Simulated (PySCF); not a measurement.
**C$_{3}$H$_{13}$ClSi$_{4}$: density, localisation and related maps**

The calculation's input:

```
{"job": {"kind": "nmr", "xc": "PBE0", "basis": "pcSseg-1"}, "charge": 0, "multiplicity": 1}
C      2.604206    -1.319539     0.163877
C      2.643457    -0.034837    -0.142602
C      1.892874     0.586179    -1.266053
Si     0.323890     1.491312    -0.627376
Cl     0.954136     3.063910     0.508371
Si    -1.031674     0.064840     0.629466
Si    -1.502321    -1.893156    -0.544142
Si    -2.912040     1.145559     1.487421
H      3.148568    -1.725490     0.998993
H      2.034036    -2.022035    -0.422751
H      3.224478     0.649460     0.462077
H      2.538288     1.290922    -1.793305
H      1.586224    -0.181281    -1.977200
H     -0.295888     2.115297    -1.805017
H     -0.215717    -0.333923     1.801725
H     -2.822864    -2.423114    -0.198322
H     -0.557605    -2.986520    -0.311018
H     -1.510648    -1.665212    -1.993375
H     -3.656547     1.817215     0.417811
H     -2.607594     2.167028     2.490506
H     -3.846178     0.210328     2.120444
```

Command:

```sh
OMP_NUM_THREADS=1 python probes_run.py task.json out
```

Geometry: GFN2-xTB.

Method: PBE0/pcSseg-1, SCF density, gas phase, non-relativistic in PySCF.

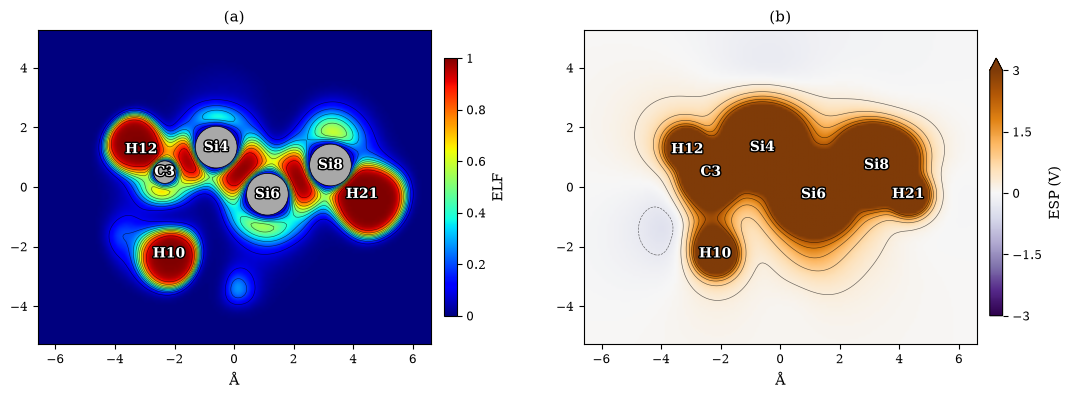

Figure 1. (a) electron localisation function; (b) electrostatic potential on the plane of atoms C3, Si4 and Si6. Grey discs cover the atomic cores in the ELF map.

What do the fields say about this system?

- The section cuts through C, Si and H sites.
- C–Si (1.92 Å): the ELF peaks at about 0.95 between the atoms, as expected for localised, covalent bonding.
- Si–Si (2.33 Å): the ELF peaks at about 1 between the atoms; localised, covalent bonding.
- C–H (1.09 Å): the ELF climbs to about 1 towards the hydrogen, as it does in any bond to H: an ordinary covalent bond to hydrogen.
- Si–H (1.47 Å): the ELF climbs to about 1 towards the hydrogen.
- In this plane, outside the dense part of the molecule, the potential is most negative (−0.4 V) near C1, which lies off the plane.

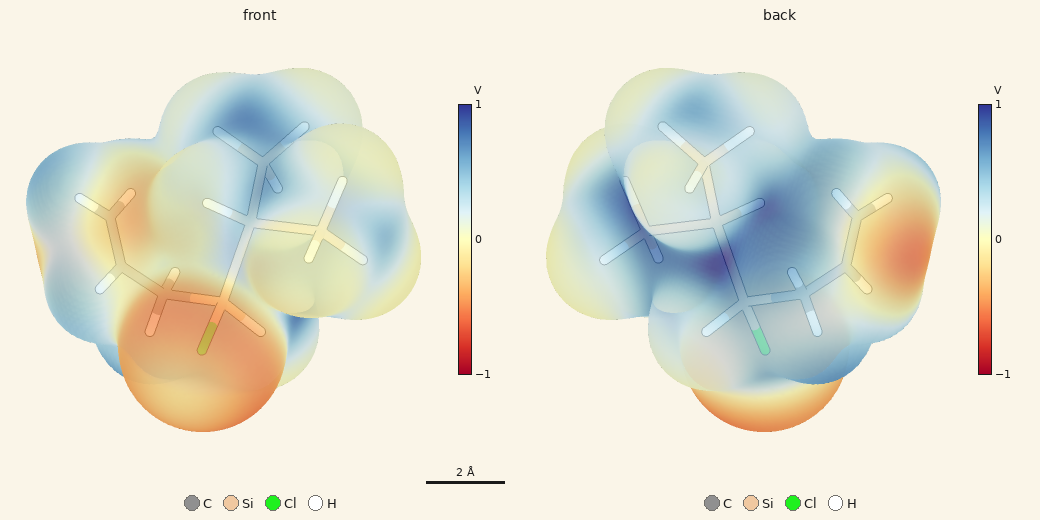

Figure 2. The molecular electrostatic potential painted on the density surface at 0.001 e/bohr³, seen from the front and from behind; the colour scale runs from red (negative) to blue (positive).

Where is the surface potential most negative and most positive?

The most negative region (about −0.5 V, or −12 kcal/mol for a unit charge) lies over C1, C2 and Cl5, the most positive (about +0.9 V, or +21 kcal/mol for a unit charge) over Si4, Si7 and H13.

How polar is the molecule by this calculation?

Its dipole moment is 1.40 D.

Timing: the PBE0/pcSseg-1 NMR shielding run behind this (21 atoms in its input) took 50 s on one thread of Intel Xeon 6975P-C, with a peak memory of 1.1 GiB. The host was shared, so the time is rough.
